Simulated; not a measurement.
**Geometry relaxation of C2H6FIn**

The run: geometry relaxation of C2H6FIn, SMILES C[CH](F)[InH2]. Method and program: wB97X-V/def2-SVP, RKS, core potentials def2-SVP.

The geometry comes from this level: PBE0-D4/def2-TZVP. Figures and captions count atoms from 1; the log counts them from 0 in places.

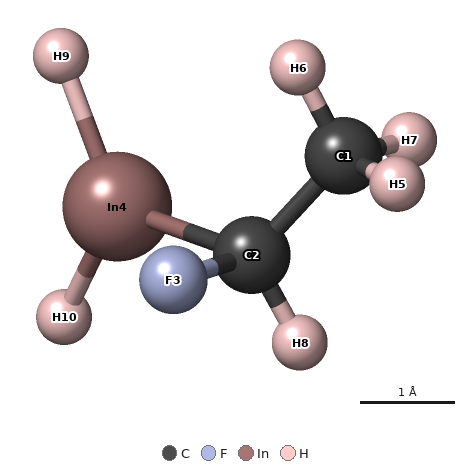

**Figure 1.** The input geometry (ball-and-stick view, seen at a tilt; atoms are numbered from 1 in the order of the input). Sticks mark near contacts.

**Key numbers**

| quantity | value |
| --- | --- |
| outcome | converged |
| total energy | −369.529053 hartree |
| basis functions | 98 |
| largest force | 0.005 eV/Å |
| SCF solution under orbital rotations | stable |
| dipole moment | 1.81 D |
| hardware | 1 thread of Arm Neoverse V2, 24 GiB of memory available, shared host |
| wall time | 2.4 min |
| peak memory | 0.32 GiB |

**Input**
```yaml
crystal:
  periodic: [false, false, false]
  atoms:
    - {symbol: C, position_ang: [-0.140800, 1.253600, -0.575200]}
    - {symbol: C, position_ang: [0.633800, 0.180000, 0.137200]}
    - {symbol: F, position_ang: [0.870200, 0.597100, 1.467800]}
    - {symbol: In, position_ang: [-0.385200, -1.745500, 0.423800]}
    - {symbol: H, position_ang: [0.391300, 2.210500, -0.541500]}
    - {symbol: H, position_ang: [-1.131900, 1.397600, -0.139100]}
    - {symbol: H, position_ang: [-0.271900, 0.979300, -1.626600]}
    - {symbol: H, position_ang: [1.621200, 0.055100, -0.315800]}
    - {symbol: H, position_ang: [-2.079900, -1.696200, 0.762700]}
    - {symbol: H, position_ang: [0.493100, -3.231500, 0.406600]}
basis:
  gaussian:
    orbitals: def2-SVP
relax: {}
hamiltonian:
  xc: {name: wB97X-V}
```

Run as:
```bash
dft run in.yaml --threads 1 --pin off --max-ram 3480MiB --events-out events.jsonl --progress --plain --runs-dir runs
```

**Log**
```
The last accepted step is kept in runs//last_step.txt (removed where the run ends without a failure and the disk answers)
Functional definition: wB97X-V
  name "wB97X-V"
  parameter omega = 0.3/bohr
  parameter cx = 0.167
  parameter cx1 = 0.603
  parameter cx2 = 1.194
  parameter css0 = 0.556
  parameter css1 = -0.257
  parameter cos0 = 1.219
  parameter cos1 = -1.850
  parameter b = 6.0
  parameter c = 0.01
  exchange = spin_sum(e_x_unif_sr(omega)*poly(b97_u_x, 1 - cx, cx1, cx2)) + cx*exact_x_sr(omega) + exact_x_lr(omega)
  correlation = spin_sum(e_c_pw_same_spin*poly(b97_u_same, css0, css1))
      + integral(e_c_pw_opposite_spin*poly(b97_u_opposite, cos0, cos1)) + vv10(b, c)
1160 factors; integrals over basis functions are off by at most 3.7e-4 eV
348 factors; integrals over basis functions are off by at most 7.6e-7 eV
mean field evaluation 1: about -10052.9802 eV, gradient 3.1e1 eV
mean field evaluation 2: about -10054.3008 eV, gradient 2.4e1 eV
mean field evaluation 4: about -10055.3587 eV, gradient 1.6e0 eV
mean field evaluation 8: about -10055.3857 eV, gradient 8.1e-2 eV
mean field evaluation 16: about -10055.3857 eV, gradient 7.6e-5 eV
mean field -10055.38571086 eV, -369.5286090890 hartree, gradient 7.6e-5 eV, S^2 0.000000; 0 other end points of the search recorded, 0 dependent functions left out
the calculation of the forces begins
reference -10055.38570848 eV, -369.5286090015 hartree; 24, 24 occupied and 74, 74 virtual orbitals, 1160 factors
relax step   1: F+E_penalty+E_count = -10055.38571086 eV  Δ(F+E_penalty+E_count) = +0.000e0 eV  max|allowed force component| = 3.377e-1 eV/Å  Δτ_max = 0.0000 Å  (28 SCF iters, accepted)
these checks for a lower state are left out or cut short: starts, cluster_reference, orbital_swaps, neighbouring_geometries, increment
1160 factors; integrals over basis functions are off by at most 3.7e-4 eV
348 factors; integrals over basis functions are off by at most 7.6e-7 eV
mean field -10055.39578299 eV, -369.5289792329 hartree, gradient 8.7e-6 eV, S^2 0.000000; 0 other end points of the search recorded, 0 dependent functions left out
[... from here on the field's lines of each further geometry are left out, up to the last ...]
relax step   2: F+E_penalty+E_count = -10055.39578299 eV  Δ(F+E_penalty+E_count) = -1.007e-2 eV  max|allowed force component| = 1.163e-1 eV/Å  Δτ_max = 0.0335 Å  (32 SCF iters, accepted)
relax step   3: F+E_penalty+E_count = -10055.39648589 eV  Δ(F+E_penalty+E_count) = -7.029e-4 eV  max|allowed force component| = 7.557e-2 eV/Å  Δτ_max = 0.0311 Å  (33 SCF iters, accepted)
relax step   4: F+E_penalty+E_count = -10055.39726760 eV  Δ(F+E_penalty+E_count) = -7.817e-4 eV  max|allowed force component| = 5.396e-2 eV/Å  Δτ_max = 0.0119 Å  (26 SCF iters, accepted)
relax step   5: F+E_penalty+E_count = -10055.39741697 eV  Δ(F+E_penalty+E_count) = -1.494e-4 eV  max|allowed force component| = 6.474e-2 eV/Å  Δτ_max = 0.0333 Å  (32 SCF iters, accepted)
relax step   6: F+E_penalty+E_count = -10055.39759060 eV  Δ(F+E_penalty+E_count) = -1.736e-4 eV  max|allowed force component| = 3.274e-2 eV/Å  Δτ_max = 0.0083 Å  (25 SCF iters, accepted)
relax step   7: F+E_penalty+E_count = -10055.39770231 eV  Δ(F+E_penalty+E_count) = -1.117e-4 eV  max|allowed force component| = 2.061e-2 eV/Å  Δτ_max = 0.0228 Å  (26 SCF iters, accepted)
relax step   8: F+E_penalty+E_count = -10055.39774813 eV  Δ(F+E_penalty+E_count) = -4.582e-5 eV  max|allowed force component| = 1.915e-2 eV/Å  Δτ_max = 0.0193 Å  (27 SCF iters, accepted)
relax step   9: F+E_penalty+E_count = -10055.39778408 eV  Δ(F+E_penalty+E_count) = -3.595e-5 eV  max|allowed force component| = 1.145e-2 eV/Å  Δτ_max = 0.0177 Å  (26 SCF iters, accepted)
the calculation of the forces begins
reference -10055.39780300 eV, -369.5290534667 hartree; 24, 24 occupied and 74, 74 virtual orbitals, 1160 factors
relax step  10: F+E_penalty+E_count = -10055.39780539 eV  Δ(F+E_penalty+E_count) = -2.130e-5 eV  max|allowed force component| = 4.439e-3 eV/Å  Δτ_max = 0.0133 Å  (26 SCF iters, accepted)
```

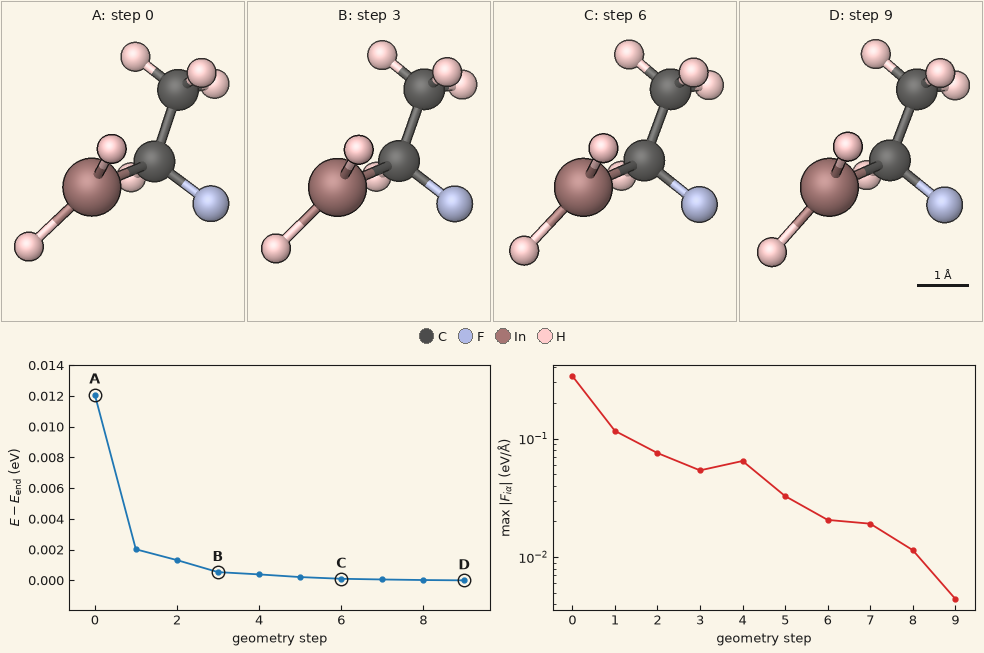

**Figure 2.** Frames of the relaxation (ball-and-stick view, seen at a tilt) above the curves, on which the letters mark them (the first geometry is step 0 here and step 1 in the log).

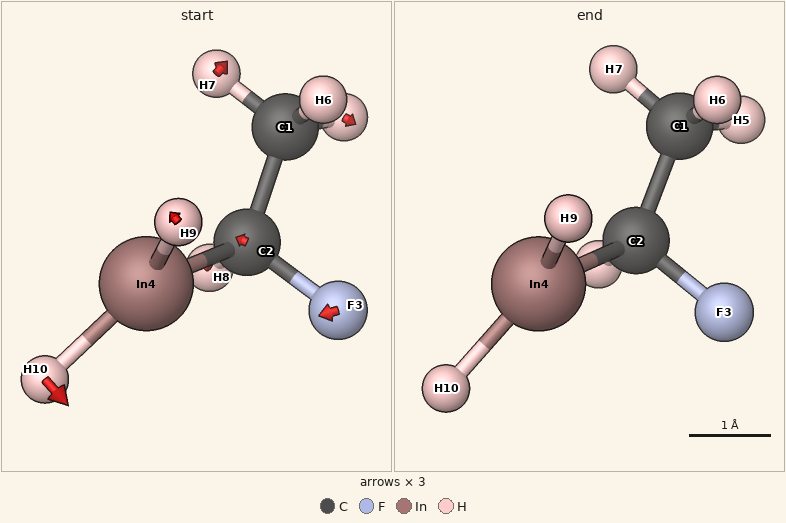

**Figure 3.** Before (left) and after (right) the relaxation, at one scale (ball-and-stick view, seen at a tilt). The red arrows give the displacements, magnified 3 times. Over 9 geometry steps the energy falls by 0.012 eV. Largest force component: 0.34 eV/Å at the start, 0.0044 eV/Å at the end. The atom that moves furthest after the best rigid fit is H10 (0.15 Å). By element the largest moves are H 0.15 Å, F 0.09 Å, C 0.05 Å, In 0.01 Å. Distances before and after: C1–C2 1.503 → 1.514 Å, C1–H6 1.092 → 1.102 Å, C1–H5 1.095 → 1.105 Å, C2–In4 2.197 → 2.190 Å. Among the angles that change: F3–C2–In4 102.3° → 98.8°. (Atoms are counted from 1 in the order of the input.)

```
1160 factors; integrals over basis functions are off by at most 3.6e-4 eV
348 factors; integrals over basis functions are off by at most 7.4e-7 eV
mean field -10055.39780539 eV, -369.5290535545 hartree, gradient 1.3e-5 eV, S^2 0.000000; 1 other end points of the search recorded, 0 dependent functions left out
the calculation of the forces begins
reference -10055.39780300 eV, -369.5290534667 hartree; 24, 24 occupied and 74, 74 virtual orbitals, 1160 factors
Total energy: -10055.39780300 eV, -369.5290534667 hartree
Atom 0 at    -0.145709     1.272458    -0.572477 Å, force    -0.001839     0.003872    -0.001823 eV/Å
Atom 1 at     0.632765     0.154984     0.088495 Å, force     0.002504    -0.002809     0.001456 eV/Å
Atom 2 at     0.875464     0.511499     1.440188 Å, force     0.000044     0.001082    -0.002414 eV/Å
Atom 3 at    -0.385819    -1.755141     0.421716 Å, force     0.000277    -0.000113    -0.002955 eV/Å
Atom 4 at     0.394676     2.231650    -0.483583 Å, force    -0.001474    -0.001464    -0.001180 eV/Å
Atom 5 at    -1.143827     1.398978    -0.121669 Å, force     0.002504    -0.000153    -0.000169 eV/Å
Atom 6 at    -0.282609     1.054991    -1.645803 Å, force     0.001042    -0.001169     0.004439 eV/Å
Atom 7 at     1.623015     0.046859    -0.387424 Å, force    -0.001538     0.001754     0.001292 eV/Å
Atom 8 at    -2.091258    -1.698728     0.704949 Å, force     0.000334    -0.001270     0.000591 eV/Å
Atom 9 at     0.523200    -3.217551     0.555507 Å, force    -0.001853     0.000269     0.000764 eV/Å
Dipole moment:    -0.039926    -0.032715    -0.373581 e Å
```

**Trajectory as extended XYZ (Å, eV, eV/Å), 10 frames, from step=1 to step=10**
```
10
Properties=species:S:1:pos:R:3:forces:R:3 step=1 energy=-10055.38571
C    -0.1408    1.2536   -0.5752    0.0519  -0.0203  -0.0465
C     0.6338    0.1800    0.1372   -0.0946  -0.2087   0.3377
F     0.8702    0.5971    1.4678   -0.0588  -0.0385   0.0295
In   -0.3852   -1.7455    0.4238    0.0142   0.0464   0.0157
H     0.3913    2.2105   -0.5415    0.1473   0.2752   0.0297
H    -1.1319    1.3976   -0.1391   -0.3143   0.0549   0.1445
H    -0.2719    0.9793   -1.6266   -0.0552  -0.0629  -0.3204
H     1.6212    0.0551   -0.3158    0.3096  -0.0327  -0.2058
H    -2.0799   -1.6962    0.7627   -0.0172   0.0042   0.0089
H     0.4931   -3.2315    0.4066    0.0171  -0.0176   0.0068
10
Properties=species:S:1:pos:R:3:forces:R:3 step=2 energy=-10055.39578
C    -0.1405    1.2582   -0.5807    0.0107   0.0318  -0.0347
C     0.6353    0.1722    0.1267   -0.0485  -0.1163   0.0806
F     0.8532    0.5682    1.4672   -0.0067   0.0088   0.0299
In   -0.3847   -1.7474    0.4295    0.0043  -0.0014  -0.0270
H     0.3925    2.2215   -0.5259    0.0324   0.0676   0.0110
H    -1.1407    1.3957   -0.1444   -0.0797   0.0130   0.0374
H    -0.2670    1.0003   -1.6443   -0.0083  -0.0134  -0.0673
H     1.6319    0.0566   -0.3274    0.0804  -0.0044  -0.0544
H    -2.0799   -1.6922    0.7770    0.0215   0.0043   0.0075
H     0.4998   -3.2332    0.4222   -0.0060   0.0101   0.0170
10
Properties=species:S:1:pos:R:3:forces:R:3 step=3 energy=-10055.39649
C    -0.1406    1.2660   -0.5840   -0.0202   0.0093  -0.0097
C     0.6289    0.1645    0.1163    0.0456   0.0267  -0.0756
F     0.8400    0.5473    1.4628   -0.0057  -0.0217   0.0023
In   -0.3820   -1.7569    0.4136    0.0015   0.0046   0.0741
H     0.3948    2.2304   -0.5082   -0.0144  -0.0412   0.0032
H    -1.1469    1.3995   -0.1513    0.0292  -0.0046  -0.0137
H    -0.2599    1.0246   -1.6555    0.0071   0.0071   0.0392
H     1.6302    0.0542   -0.3382   -0.0238   0.0142   0.0192
H    -2.0680   -1.6891    0.7921   -0.0177  -0.0067  -0.0186
H     0.5033   -3.2406    0.4522   -0.0016   0.0123  -0.0204
10
Properties=species:S:1:pos:R:3:forces:R:3 step=4 energy=-10055.39727
C    -0.1406    1.2644   -0.5841   -0.0068   0.0053  -0.0015
C     0.6321    0.1641    0.1138   -0.0041   0.0021  -0.0540
F     0.8416    0.5440    1.4613    0.0097   0.0083   0.0353
In   -0.3835   -1.7532    0.4248    0.0011   0.0024  -0.0031
H     0.3926    2.2290   -0.5063   -0.0058  -0.0159   0.0018
H    -1.1468    1.3946   -0.1515    0.0141  -0.0022  -0.0069
H    -0.2588    1.0246   -1.6554    0.0039   0.0028   0.0173
H     1.6335    0.0575   -0.3400   -0.0164  -0.0035   0.0086
H    -2.0734   -1.6897    0.7886    0.0012   0.0021  -0.0016
H     0.5032   -3.2354    0.4487    0.0032  -0.0015   0.0040
10
Properties=species:S:1:pos:R:3:forces:R:3 step=5 energy=-10055.39742
C    -0.1431    1.2672   -0.5814    0.0075   0.0094   0.0337
C     0.6317    0.1626    0.1057    0.0188  -0.0238   0.0222
F     0.8526    0.5315    1.4586   -0.0161   0.0036  -0.0647
In   -0.3819   -1.7536    0.4243    0.0005   0.0018  -0.0064
H     0.3926    2.2297   -0.5009   -0.0035   0.0019  -0.0014
H    -1.1461    1.3963   -0.1426   -0.0033   0.0015  -0.0047
H    -0.2668    1.0332   -1.6529    0.0022  -0.0029   0.0061
H     1.6297    0.0559   -0.3545   -0.0027   0.0027   0.0087
H    -2.0765   -1.6897    0.7619   -0.0087   0.0009   0.0029
H     0.5077   -3.2331    0.4816    0.0052   0.0048   0.0036
10
Properties=species:S:1:pos:R:3:forces:R:3 step=6 energy=-10055.39759
C    -0.1431    1.2676   -0.5804    0.0060   0.0013   0.0139
C     0.6314    0.1606    0.1029    0.0107  -0.0038   0.0192
F     0.8529    0.5287    1.4553   -0.0084  -0.0016  -0.0327
In   -0.3832   -1.7542    0.4233   -0.0017   0.0001  -0.0005
H     0.3927    2.2297   -0.4973   -0.0004   0.0031   0.0004
H    -1.1463    1.3958   -0.1418   -0.0040   0.0004  -0.0012
H    -0.2665    1.0363   -1.6523   -0.0015   0.0005  -0.0017
H     1.6292    0.0546   -0.3575   -0.0001  -0.0009   0.0005
H    -2.0787   -1.6890    0.7594   -0.0001  -0.0022  -0.0006
H     0.5116   -3.2303    0.4883   -0.0005   0.0031   0.0026
10
Properties=species:S:1:pos:R:3:forces:R:3 step=7 energy=-10055.39770
C    -0.1436    1.2699   -0.5783    0.0034  -0.0067  -0.0038
C     0.6314    0.1579    0.0959    0.0037   0.0112   0.0206
F     0.8573    0.5208    1.4491   -0.0018  -0.0049  -0.0103
In   -0.3843   -1.7548    0.4221   -0.0025  -0.0046   0.0028
H     0.3929    2.2312   -0.4899    0.0014   0.0016   0.0011
H    -1.1463    1.3959   -0.1380   -0.0023  -0.0001   0.0011
H    -0.2685    1.0452   -1.6514   -0.0037   0.0034  -0.0038
H     1.6277    0.0526   -0.3674    0.0004  -0.0026  -0.0052
H    -2.0823   -1.6923    0.7472    0.0029  -0.0006  -0.0029
H     0.5156   -3.2266    0.5105   -0.0014   0.0034   0.0004
10
Properties=species:S:1:pos:R:3:forces:R:3 step=8 energy=-10055.39775
C    -0.1444    1.2714   -0.5763    0.0022  -0.0066  -0.0072
C     0.6313    0.1561    0.0915    0.0029   0.0099   0.0192
F     0.8628    0.5149    1.4450   -0.0004  -0.0037  -0.0062
In   -0.3851   -1.7553    0.4219   -0.0016  -0.0047   0.0014
H     0.3934    2.2317   -0.4853    0.0011   0.0010   0.0005
H    -1.1459    1.3965   -0.1332   -0.0013   0.0000   0.0016
H    -0.2723    1.0512   -1.6501   -0.0029   0.0028  -0.0016
H     1.6257    0.0500   -0.3757    0.0011  -0.0004  -0.0055
H    -2.0856   -1.6938    0.7332    0.0030  -0.0022  -0.0022
H     0.5199   -3.2228    0.5290   -0.0040   0.0038   0.0001
10
Properties=species:S:1:pos:R:3:forces:R:3 step=9 energy=-10055.39778
C    -0.1449    1.2727   -0.5743   -0.0010  -0.0020  -0.0078
C     0.6320    0.1554    0.0885    0.0015   0.0044   0.0115
F     0.8698    0.5118    1.4414    0.0009  -0.0013  -0.0017
In   -0.3855   -1.7550    0.4216   -0.0018  -0.0066   0.0002
H     0.3942    2.2323   -0.4828    0.0001  -0.0009  -0.0004
H    -1.1449    1.3979   -0.1273    0.0012   0.0001   0.0010
H    -0.2773    1.0555   -1.6482   -0.0009   0.0010   0.0022
H     1.6242    0.0482   -0.3834   -0.0005   0.0008  -0.0028
H    -2.0888   -1.6989    0.7180    0.0008   0.0017  -0.0015
H     0.5211   -3.2199    0.5464   -0.0003   0.0028  -0.0006
10
Properties=species:S:1:pos:R:3:forces:R:3 step=10 energy=-10055.39781
C    -0.1457    1.2725   -0.5725   -0.0018   0.0039  -0.0018
C     0.6328    0.1550    0.0885    0.0025  -0.0028   0.0015
F     0.8755    0.5115    1.4402    0.0000   0.0011  -0.0024
In   -0.3858   -1.7551    0.4217    0.0003  -0.0001  -0.0030
H     0.3947    2.2317   -0.4836   -0.0015  -0.0015  -0.0012
H    -1.1438    1.3990   -0.1217    0.0025  -0.0002  -0.0002
H    -0.2826    1.0550   -1.6458    0.0010  -0.0012   0.0044
H     1.6230    0.0469   -0.3874   -0.0015   0.0018   0.0013
H    -2.0913   -1.6987    0.7049    0.0003  -0.0013   0.0006
H     0.5232   -3.2176    0.5555   -0.0019   0.0003   0.0008
```

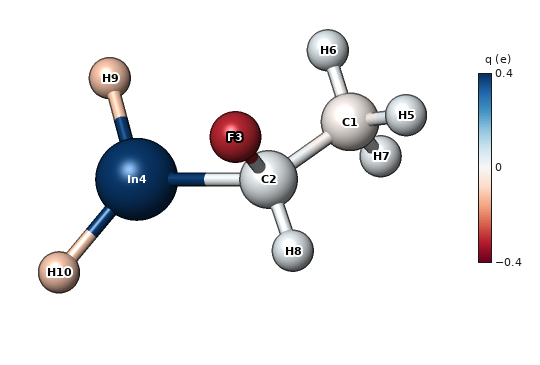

**Figure 4.** Mulliken charges, as the colour of each atom (ball-and-stick view, seen at a tilt; atoms are numbered from 1 in the order of the input). By element: C −0.02 to +0.02, F −0.30, In +0.39 and H −0.11 to +0.04 e.
